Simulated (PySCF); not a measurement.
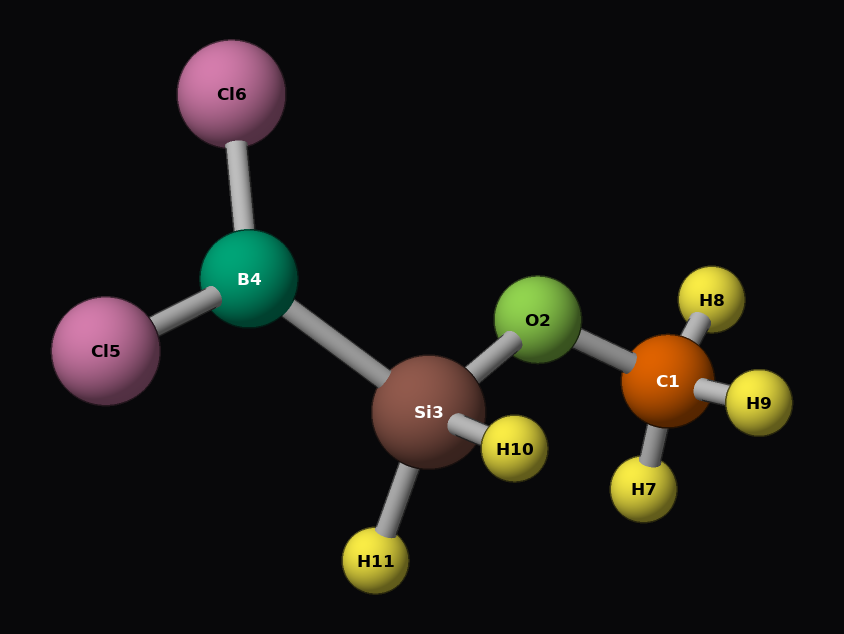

The questions are on isotropic NMR shieldings of the H atoms. The computed structure is the end point of a PBE0-D3(BJ)/def2-SVP optimisation. No frequency run is at hand to confirm it as a minimum. Level of theory: GIAO HF/pcSseg-1 NMR shielding, non-relativistic, gas phase (PySCF 2.14.0).

Which H atom is the most shielded (lowest chemical shift)?

H7 (28.39 ppm).

Which H atom is the least shielded (highest chemical shift)?

H10, H11 (27.43 ppm).

How wide is the range of H shifts?

0.96 ppm.

Give the isotropic NMR shieldings of the H atoms atom by atom.

| atom | σ (ppm) |
| --- | --- |
| H7 | 28.39 |
| H8 | 27.89 |
| H9 | 28.33 |
| H10 | 27.43 |
| H11 | 27.43 |

The HF/pcSseg-1 NMR shielding run behind this (11 atoms in its input) took 6.9 s of wall time on one thread of Arm Neoverse V2, with a peak memory of 0.88 GiB. The host was shared, so the time is rough.
